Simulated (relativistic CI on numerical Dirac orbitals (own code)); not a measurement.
## Relativistic CI calculation for Mt⁶⁺

Mt⁶⁺. Computed at this level: Dirac-Coulomb-Breit CI, KLI orbitals optimised for each configuration, model QED (radiative potential, 1s self-energy scaled to tabulated hydrogen-like ionisation energies), no configuration mixing (relativistic CI on numerical Dirac orbitals, in-house).

## Input
```
atom Mt  Z=109  charge=6  electrons=103
nucleus A=277  rms_radius_fm=6.0196
hamiltonian dirac-coulomb  breit=on  qed=on  c_scale=1
orbitals kli  potential=per-configuration
slater_scale 1
correlation none
mixing off
configurations
  [Rn] 5f14 6d3
  [Rn] 5f14 6d2 7s
  [Rn] 5f14 6d 7s2
  [Rn] 5f14 6d2 6f
  [Rn] 5f14 6d2 7p
  [Rn] 5f14 6d 7s 7p
  [Rn] 5f14 6d 6f2
  [Xe] 4f14 5d10 5f14 6s2 6p5 6d4
  [Rn] 5f14 6d2 6g
  [Rn] 5f14 6d2 7d
  [Rn] 5f14 6d2 8s
  [Rn] 5f14 6d2 8p
  [Rn] 5f14 6d 6f 7s
  [Rn] 5f14 6d 7p2
  [Rn] 5f14 5g2 6d
  [Rn] 5f12 6d5
  [Rn] 5f14 6d2 7f
  [Rn] 5f14 5g 6d2
  [Rn] 5f14 6d2 9s
  [Xe] 4f14 5d10 5f14 6s2 6p4 6d5
  [Rn] 5f13 6d4
  [Rn] 5f14 6d2 9p
  [Rn] 5f14 6d 6g2
  [Xe] 4f14 5d10 5f14 6s2 6p5 6d3 6f
  [Rn] 5f14 5g 6d 7s
  [Rn] 5f14 6d 6f 7p
  [Rn] 5f13 6d3 7s
  [Rn] 5f13 5g 6d3
  [Xe] 4f14 5d10 5f14 6s2 6p5 6d3 7s
  [Rn] 5f14 5g 6d 6f
  [Rn] 5f14 6d 6g 7s
  [Rn] 5f14 6d 6f 6g
  [Rn] 5f13 6d2 7s2
  [Xe] 4f14 5d10 5f14 6s2 6p5 6d2 7s2
end
```

Hardware: 1 CPU thread, shared host.

The program writes its results to a structured record and prints no log; tables and figures of this report are taken from that record.

## The lowest 45 levels

| Configuration | Level | E (cm⁻¹) | LS purity (%) | Landé g | Lifetime (s; – stable or not computed) |
| --- | --- | --- | --- | --- | --- |
| 6d³ | [(6d₃/₂)³] J = 3/2 | 0 | 67 | 0.582 | – |
| 6d³ | ⁴F₅/₂ | 15,650 | 90 | 1.045 | 8.3×10⁻³ |
| 6d³ | [(6d₃/₂)² 6d₅/₂] J = 3/2 | 23,420 | 43 | 1.298 | 8.2×10⁻³ |
| 6d³ | [(6d₃/₂)² 6d₅/₂] J = 7/2 | 23,760 | 61 | 1.121 | 7.5×10⁻² |
| 6d³ | [(6d₃/₂)² 6d₅/₂] J = 9/2 | 26,320 | 42 | 1.105 | 5.4×10⁰ |
| 6d³ | [(6d₃/₂)² 6d₅/₂] J = 1/2 | 27,430 | 66 | 1.978 | 2.3×10⁻² |
| 6d³ | [6d₃/₂ (6d₅/₂)²] J = 7/2 | 41,900 | 59 | 1.029 | 3.1×10⁻³ |
| 6d³ | ⁴P₅/₂ | 42,110 | 76 | 1.481 | 1.3×10⁻² |
| 6d³ | [6d₃/₂ (6d₅/₂)²] J = 9/2 | 44,450 | 52 | 1.131 | 5.5×10⁻³ |
| 6d³ | [6d₃/₂ (6d₅/₂)²] J = 3/2 | 49,350 | 43 | 1.162 | 2.0×10⁻³ |
| 6d³ | [6d₃/₂ (6d₅/₂)²] J = 1/2 | 51,780 | 66 | 1.358 | 3.5×10⁻³ |
| 6d³ | ²H₁₁/₂ | 54,250 | 100 | 1.091 | 1.1×10⁻² |
| 6d³ | ²D₅/₂ | 57,880 | 85 | 1.163 | 4.8×10⁻³ |
| 6d³ | [6d₃/₂ (6d₅/₂)²] J = 5/2 | 60,440 | 65 | 1.040 | 5.7×10⁻³ |
| 6d² 7s | ⁴F₃/₂ | 62,920 | 87 | 0.455 | 4.0×10⁻³ |
| 6d³ | ²F₇/₂ | 63,530 | 90 | 1.119 | 6.8×10⁻³ |
| 6d² 7s | [(6d₃/₂)² 7s] J = 5/2 | 68,300 | 68 | 1.040 | 2.2×10⁻³ |
| 6d³ | [(6d₅/₂)³] J = 9/2 | 69,140 | 58 | 1.118 | 2.2×10⁻³ |
| 6d³ | [(6d₅/₂)³] J = 3/2 | 72,190 | 52 | 1.160 | 2.2×10⁻³ |
| 6d² 7s | ⁴P₁/₂ | 84,290 | 81 | 2.475 | 9.3×10⁻⁴ |
| 6d² 7s | ⁴F₇/₂ | 84,820 | 94 | 1.230 | 1.5×10⁻³ |
| 6d³ | ²D₃/₂ | 88,390 | 91 | 0.863 | 1.8×10⁻³ |
| 6d² 7s | [6d₃/₂ 6d₅/₂ 7s] J = 5/2 | 91,740 | 28 | 1.194 | 1.2×10⁻³ |
| 6d³ | [(6d₅/₂)³] J = 5/2 | 93,850 | 72 | 1.157 | 1.1×10⁻³ |
| 6d² 7s | ⁴P₃/₂ | 95,340 | 89 | 1.625 | 1.1×10⁻³ |
| 6d² 7s | ⁴F₉/₂ | 95,780 | 73 | 1.273 | 1.5×10⁻³ |
| 6d² 7s | [6d₃/₂ 6d₅/₂ 7s] J = 5/2 | 99,840 | 58 | 1.138 | 8.1×10⁻⁴ |
| 6d² 7s | [6d₃/₂ 6d₅/₂ 7s] J = 3/2 | 105,000 | 54 | 0.990 | 9.9×10⁻⁴ |
| 6d² 7s | [6d₃/₂ 6d₅/₂ 7s] J = 7/2 | 106,300 | 69 | 0.968 | 9.8×10⁻⁴ |
| 6d² 7s | ²P₁/₂ | 112,200 | 84 | 0.948 | 6.7×10⁻⁴ |
| 6d² 7s | ²G₉/₂ | 117,400 | 73 | 1.171 | 8.8×10⁻⁴ |
| 6d² 7s | [(6d₅/₂)² 7s] J = 5/2 | 122,400 | 56 | 1.313 | 8.0×10⁻⁴ |
| 6d² 7s | [(6d₅/₂)² 7s] J = 7/2 | 126,300 | 64 | 1.071 | 6.1×10⁻⁴ |
| 6d² 7s | [(6d₅/₂)² 7s] J = 3/2 | 132,600 | 71 | 1.196 | 6.0×10⁻⁴ |
| 6d² 7p | [(6d₃/₂)² 7p₁/₂] J = 5/2 | 143,900 | 58 | 0.721 | 4.0×10⁻¹⁰ |
| 6d² 7s | [(6d₅/₂)² 7s] J = 1/2 | 149,500 | 81 | 1.914 | 3.9×10⁻⁴ |
| 6d 7s² | ²D₃/₂ | 153,500 | 100 | 0.799 | 6.2×10⁻⁴ |
| 6d² 7p | [(6d₃/₂)² 7p₁/₂] J = 3/2 | 157,200 | 43 | 0.715 | 9.6×10⁻¹¹ |
| 6d² 7p | [(6d₃/₂)² 7p₁/₂] J = 1/2 | 168,100 | 48 | 0.683 | 1.3×10⁻¹⁰ |
| 6d² 7p | [6d₃/₂ 6d₅/₂ 7p₁/₂] J = 7/2 | 170,300 | 63 | 1.020 | 2.1×10⁻¹⁰ |
| 6d² 7p | [6d₃/₂ 6d₅/₂ 7p₁/₂] J = 5/2 | 172,300 | 33 | 1.092 | 1.5×10⁻¹⁰ |
| 6d 7s² | ²D₅/₂ | 178,100 | 100 | 1.200 | 4.6×10⁻⁴ |
| 6d² 7p | [6d₃/₂ 6d₅/₂ 7p₁/₂] J = 3/2 | 179,100 | 37 | 1.188 | 1.5×10⁻¹⁰ |
| 6d² 7p | [6d₃/₂ 6d₅/₂ 7p₁/₂] J = 1/2 | 180,400 | 43 | 1.701 | 1.6×10⁻¹⁰ |
| 6d² 7p | [6d₃/₂ 6d₅/₂ 7p₁/₂] J = 9/2 | 182,200 | 36 | 1.083 | 1.6×10⁻¹⁰ |

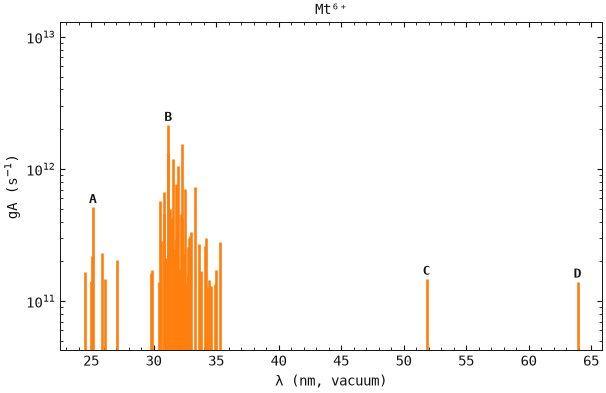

Figure 1. The stronger electric dipole lines (weighted rates gA) for Mt VII (Mt⁶⁺). A: 5f¹⁴ 6p⁵ 6d⁴ J = 5/2 (odd, mixed, level 350) → 5f¹⁴ 6p⁶ 6d³ [(6d₃/₂)³] J = 3/2, 25.15 nm, gA = 5.1×10¹¹ s⁻¹; B: 5f¹⁴ 6p⁶ 6d² 6f ²I°₁₃/₂ → 5f¹⁴ 6p⁶ 6d³ ²H₁₁/₂, 31.18 nm, gA = 2.2×10¹² s⁻¹; C: 5f¹⁴ 6p⁶ 6d² 7p [6d₃/₂ 6d₅/₂ 7p₃/₂] J = 9/2 → 5f¹⁴ 6p⁶ 6d³ ²H₁₁/₂, 51.85 nm, gA = 1.5×10¹¹ s⁻¹; D: 5f¹⁴ 6p⁶ 6d 7s 7p ²F°₇/₂ → 5f¹⁴ 6p⁶ 6d 7s² ²D₅/₂, 63.92 nm, gA = 1.4×10¹¹ s⁻¹. The strongest, B, lies in the extreme ultraviolet region.

## Summary

| quantity | value |
| --- | --- |
| outcome | converged |
| lowest level | 5f¹⁴ 6p⁶ 6d³ [(6d₃/₂)³] J = 3/2 |
| first excited level | 5f¹⁴ 6p⁶ 6d³ ⁴F₅/₂, 15,651 cm⁻¹ |
| levels computed | 9925 |
| SCF iterations | 337 |
| wall time | 30 s |

## Remarks

Limits: configurations can be misplaced by up to about 7 % of their energy; only a limited list of configurations is included, so lower levels can be missing; first configuration taken from a lighter isoelectronic ion; only lines among the lowest 400 of 9925 levels are drawn, so those from 5f¹⁴ 6p⁶ 6d² 8p, 5f¹⁴ 6p⁵ 6d⁴, 5f¹⁴ 6p⁶ 6d 7p² and 5f¹⁴ 6p⁵ 6d³ 7s are incomplete.
